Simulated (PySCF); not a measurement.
C3H6BF3Si

```yaml
atoms:
  - { symbol: F, position_ang: [3.0107, 0.2069, 0.7441] }
  - { symbol: B, position_ang: [1.9893, -0.2308, 0.0217] }
  - { symbol: F, position_ang: [2.3104, -0.5250, -1.2268] }
  - { symbol: C, position_ang: [0.5500, -0.3165, 0.5848] }
  - { symbol: C, position_ang: [-0.5212, -1.0809, -0.2353] }
  - { symbol: C, position_ang: [-1.5515, 0.0474, -0.4915] }
  - { symbol: Si, position_ang: [-0.4530, 1.3209, 0.3966] }
  - { symbol: F, position_ang: [0.2047, 2.4181, -0.5875] }
  - { symbol: H, position_ang: [0.5629, -0.6253, 1.6293] }
  - { symbol: H, position_ang: [-0.1096, -1.4694, -1.1645] }
  - { symbol: H, position_ang: [-0.9431, -1.9113, 0.3266] }
  - { symbol: H, position_ang: [-1.7216, 0.2344, -1.5500] }
  - { symbol: H, position_ang: [-2.5208, -0.1575, -0.0432] }
  - { symbol: H, position_ang: [-0.8078, 2.0885, 1.5735] }
```

Geometry: GFN2-xTB.

The calculation used PBE0/def2-SVPD, SCF density, gas phase (PySCF).

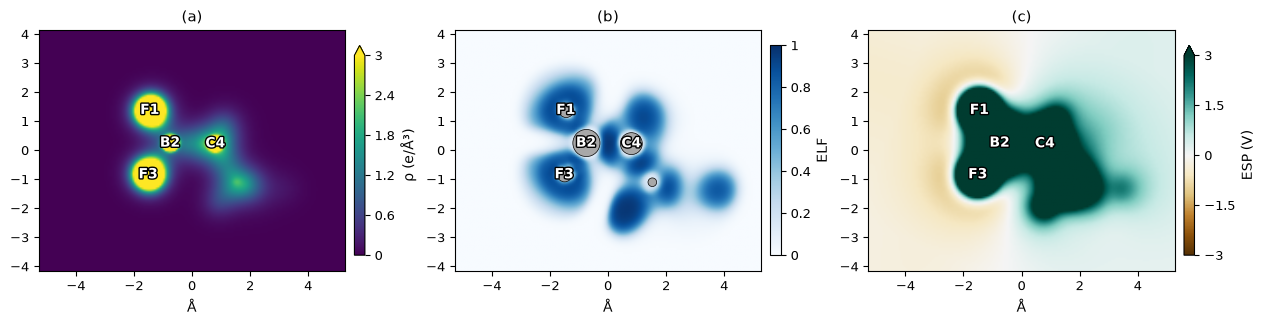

Figure 1. (a) electron density; (b) ELF; (c) molecular electrostatic potential on the plane of atoms F3, B2 and C4. Grey discs cover the atomic cores in the ELF map.

> Read the bonding off the picture.

The plane passes through F, B and C nuclei. B–F (1.32 Å): ρ is about 2.2 e/Å³ halfway; the ELF peaks at about 0.85 between the atoms, as expected for a polar covalent bond. C–B (1.55 Å): ρ at the midpoint is about 1.5 e/Å³; the ELF peaks at about 0.95 between the atoms, as expected for a covalent bond. The ELF also peaks beside F3 and F1, away from the bonds: lone-pair regions. In this plane, outside the dense part of the molecule, the potential is most negative (−1.0 V) near F1.

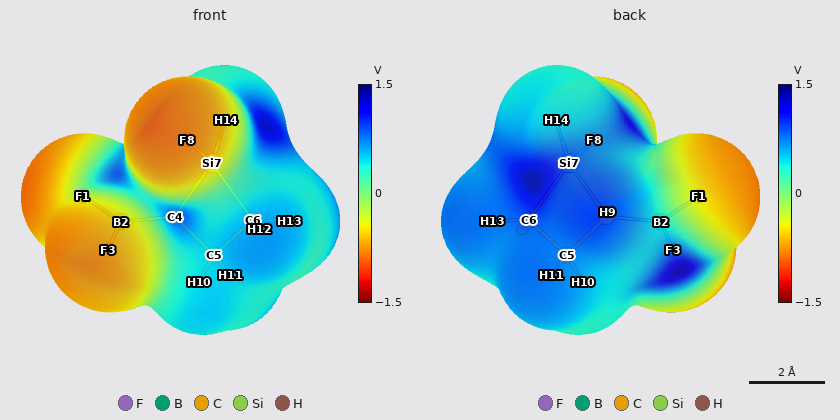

Figure 2. The electrostatic potential painted on the density surface at 0.001 e/bohr³, seen from the front and from behind; red is negative and blue positive.

> Which sites attract a positive test charge, and which a negative one?

A positive charge is drawn to the negative regions and a negative charge to the positive ones. The most negative region (about −0.9 V) lies over F1, F3 and F8, the most positive (about +1.3 V) over B2 and Si7.

The TDDFT PBE0/def2-SVPD run behind this (14 atoms in its input) took 81 s on one thread of Arm Neoverse N1, with a peak memory of 0.83 GiB. The host was shared, so the time is rough.
